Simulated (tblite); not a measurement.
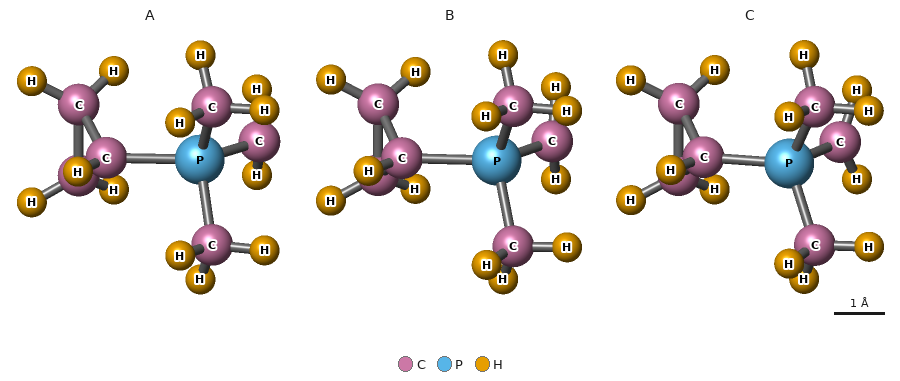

3 geometries from one relaxation of C₆H₁₃P, in shuffled order. The picture is a ball-and-stick view, seen at a tilt.

The calculation used tblite 0.8.0, GFN2-xTB geometry optimisation, gas phase. 

Put them in the order of the run, from the start to the converged end.

C, B, A. They are steps 0, 7, 48, at +122.9 kJ/mol, +18.9 kJ/mol relative to the last. The energy falls by 122.9 kJ/mol in 48 geometry steps. A C atom moves most after the best rigid fit: 0.39 Å. By element the largest moves are C 0.39 Å, P 0.32 Å, H 0.24 Å. Near-neighbour distances that change, for instance: C–P 1.764 → 1.872 Å, C–P 1.743 → 1.824 Å, C–P 1.747 → 1.699 Å, C–H 1.091 → 1.080 Å. Bond angles that change, for instance: C–P–C 112.5° → 130.9°, C–P–C 112.9° → 100.1°, P–C–H 121.7° → 111.5°.

Timing: the GFN2-xTB geometry optimisation behind this (20 atoms in its input) took 0.35 s (wall time) on one thread of Arm Neoverse V1, with a peak memory of 0.18 GiB. The host was shared with other jobs, which can slow a run.
